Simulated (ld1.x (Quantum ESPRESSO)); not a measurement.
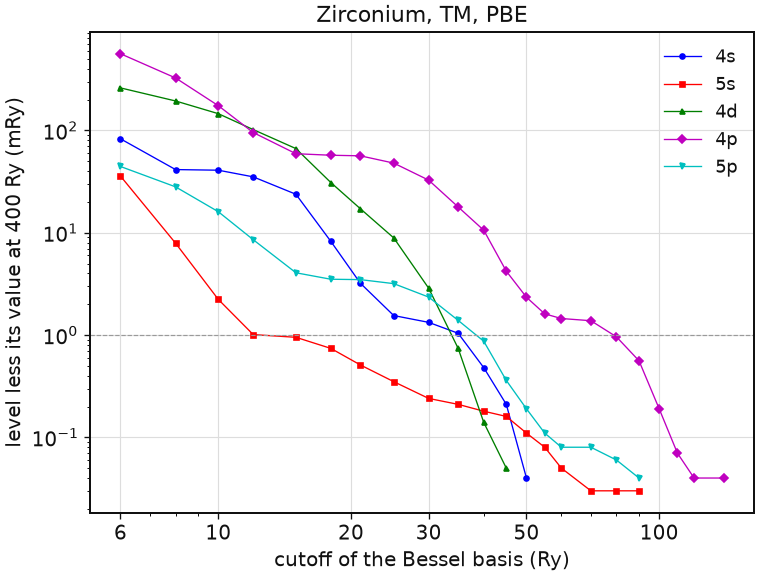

The pseudo-atom Hamiltonian at the reference potential is diagonalised in spherical Bessel functions (20 bohr box) up to the cutoff. Curves: distance of each valence level from its value at 400 Ry.

Ld1.x (Quantum ESPRESSO) 7.5 input:

```
 &input
   title='Zr', zed=40., rel=1, dft='PBE', iswitch=3,
   config='[Kr] 4d2 5s1 5p1'
 /
 &inputp
   pseudotype=2, tm=.true., lloc=1,
   nlcc=.true., new_core_ps=.true., rcore=0.75
 /
3
4S  1  0   2.00   0.00  2.05  2.05  0.0
4D  3  2   2.00   0.00  1.75  1.75  0.0
4P  2  1   6.00   0.00  1.25  1.25  0.0
 &test
   configts(1)='4s2 4p6 4d2 5s1 5p1'
 /
```

From which cutoff is the occupation-weighted sum of levels good to 10 mRy, and to 1 mRy?

Answer. 55 Ry and 110 Ry, on the ladder of cutoffs that was run.

Which occupied shell is the hardest?

Answer. 4p: its level needs 80 Ry to come within 1 mRy, against 40 Ry for 5p.

At which cutoff does each level come within 1 mRy for good?

Answer. 4s: 40 Ry; 5s: 15 Ry; 4d: 35 Ry; 4p: 80 Ry; 5p: 40 Ry.

The potential isn't sound: the pseudo-atom misses its own reference levels by up to 0.44 eV.

Run time: the calculation behind this took 1.8 s on one thread (processor not recorded).
